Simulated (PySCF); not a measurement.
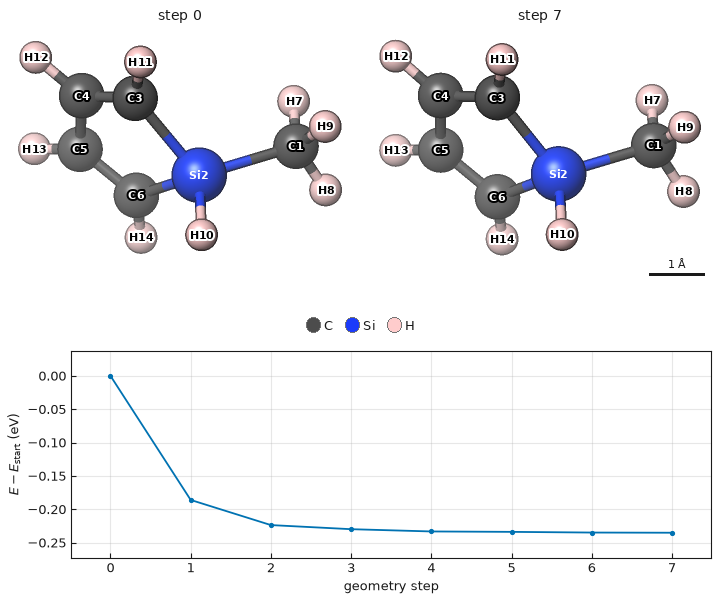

First and last geometry of a relaxation of C₅H₈Si, with the history of the run. The picture is a ball-and-stick view, seen from a free direction.

The start comes from GFN2-xTB. Its atoms were then displaced at random by about 0.01 Å.

Computed with PySCF, PBE0-D3(BJ)/def2-SVP geometry optimisation, gas phase. 

Q: Read the history and describe the run.

A: It converged. H11 moves most after the best rigid fit: 0.058 Å. Largest moves by element: H 0.058 Å, C 0.054 Å, Si 0.033 Å. Near-neighbour distances that change, for instance: C3–C4 1.290 → 1.350 Å, C1–H8 1.054 → 1.101 Å, C1–Si2 1.920 → 1.878 Å, Si2–C3 1.901 → 1.877 Å. Among the angles between lasting bonds that change: C3–Si2–C6 88.3° → 92.2°, Si2–C3–H11 127.4° → 130.9°, Si2–C6–C5 109.9° → 107.0°. After 7 geometry steps the energy has fallen by 0.235 eV. Cost: 52 s on 1 thread of Arm Neoverse V1, on a shared host.
